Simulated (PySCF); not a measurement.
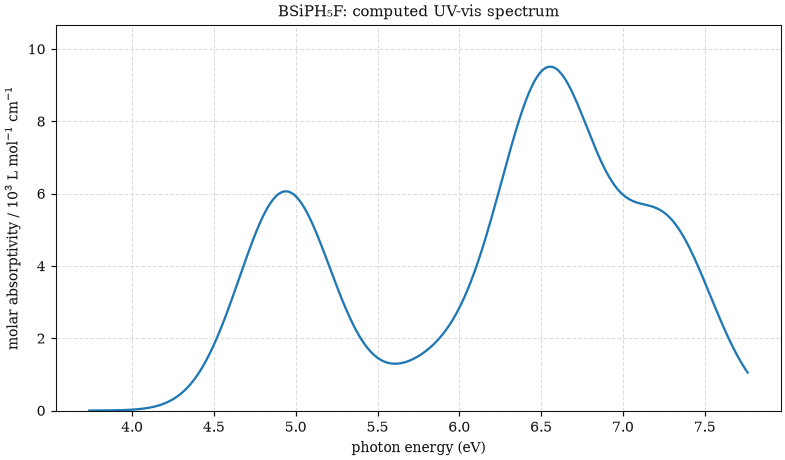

Computed absorption of BSiPH₅F, SMILES BP[SiH2]F. Vertical TDDFT excitations, CAM-B3LYP/def2-SVPD (IEF-PCM acetone) in PySCF, at a PBE0-D3(BJ)/def2-SVP geometry (no frequency check). Only the first 6 singlet excitations are included; each is broadened by a Gaussian of 1/e half-width 0.40 eV.

**Where is the maximum of the broadened curve, and how high is it?**

At about 6.6 eV (189 nm), with ε near 9500 L mol⁻¹ cm⁻¹.

**Where is the lowest singlet, and is it bright?**

S1 lies at 4.94 eV (251 nm) with f = 0.150, mainly HOMO → LUMO (91 %); it is bright.

Caveats: one conformer of a flexible molecule; core orbitals are frozen in the response.

The TDDFT CAM-B3LYP/def2-SVPD run behind this (9 atoms in its input) took 17 s on one thread of Arm Neoverse N1, with a peak memory of 0.61 GiB. The host was shared with other jobs, which can slow a run.
